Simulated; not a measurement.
## Single-point calculation, with input and output: C2H2N2O2Sn (charge +1)

- system: C2H2N2O2Sn, charge +1, multiplicity 2
- method: UKS PBE1PBE-d4/def2-mTZVPP

The geometry comes from this level: PBE0-D4/def2-TZVP.

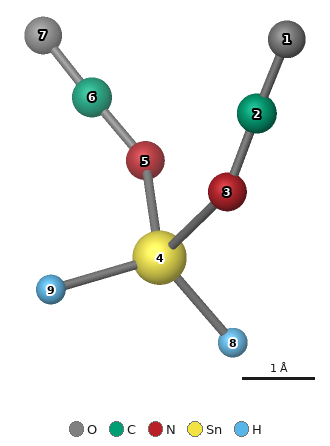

Fig. 1: The structure as given in the input (ball-and-stick view, seen at a tilt; atoms are numbered from 1 in the order of the input). Sticks mark near contacts. Bond lengths as drawn: C–N 1.20 Å, C–O 1.16 to 1.17 Å, H–Sn 1.69 Å and N–Sn 2.01 Å.

Input
```yaml
crystal:
  periodic: [false, false, false]
  atoms:
    - {symbol: O, position_ang: [-2.497610, -0.285753, 2.020698]}
    - {symbol: C, position_ang: [-1.783940, -0.766671, 1.235508]}
    - {symbol: N, position_ang: [-1.091006, -1.322822, 0.424346]}
    - {symbol: Sn, position_ang: [0.577991, -0.921095, -0.617986]}
    - {symbol: N, position_ang: [1.193925, 0.891767, -0.005103]}
    - {symbol: C, position_ang: [0.973160, 2.048611, -0.250857]}
    - {symbol: O, position_ang: [0.810358, 3.186821, -0.439701]}
    - {symbol: H, position_ang: [1.761054, -2.023049, -0.129195]}
    - {symbol: H, position_ang: [0.144566, -0.854009, -2.254808]}
basis:
  gaussian: {orbitals: def2-mTZVPP, point_charges: [{charge: -1.00, position_ang: [6.520, 0.118, 0.432]}]}
total_charge: 1
magnetization: {spin_polarized: true, initial_magnetization: 1}
hamiltonian: {xc: {name: PBE1PBE}, dispersion: d4}
```

Run on 4 threads of Arm Neoverse V2, 23 GiB of memory available, shared host.

Launch command:
```bash
dft run in.yaml --threads 4 --pin off --events-out ev --progress --plain --max-ram 11315MiB
```

Output
```
Error: YAML parse error: error: line 17 column 19: hamiltonian.xc: no functional is named "PBE1PBE"; the names, which are not case-sensitive, are SVWN5, SPW92, PBE, PBE0, PBEsol, revPBE, revPBE0, RPBE, rPW86-PBE, HSE06, wPBEh, LC-wPBE, HISS, HF, BLYP, B3LYP, B3LYP5, BHLYP, CAM-B3LYP, r2SCAN, r2SCANh, r2SCAN0, r2SCAN50, B97, wB97, wB97X, wB97X-V, B97M-V, wB97M-V, B2PLYP, B2GP-PLYP, PBE0-DH, PBE-QIDH
  --> <input>:17:19
   |
15 | total_charge: 1
16 | magnetization: {spin_polarized: true, initial_magnetization: 1}
17 | hamiltonian: {xc: {name: PBE1PBE}, dispersion: d4}
   |                   ^ hamiltonian.xc: no functional is named "PBE1PBE"; the names, which are not case-sensitive, are SVWN5, SPW92, PBE, PBE0, PBEsol, revPBE, revPBE0, RPBE, rPW86-PBE, HSE06, wPBEh, LC-wPBE, HISS, HF, BLYP, B3LYP, B3LYP5, BHLYP, CAM-B3LYP, r2SCAN, r2SCANh, r2SCAN0, r2SCAN50, B97, wB97, wB97X, wB97X-V, B97M-V, wB97M-V, B2PLYP, B2GP-PLYP, PBE0-DH, PBE-QIDH
```

Outcome

```json
{"quantity": "outcome", "value": "refused by the program"}
```

This input holds a deliberate fault: method. The program refused the input: “YAML parse error: error: line 17 column 19: hamiltonian.xc: no functional is named "PBE1PBE" …”

Time and hardware: the run behind this (9 atoms in its input) lasted 0.05 s of wall time on 4 threads of Arm Neoverse V2. The machine was shared, so the time is rough. The program was a development build.
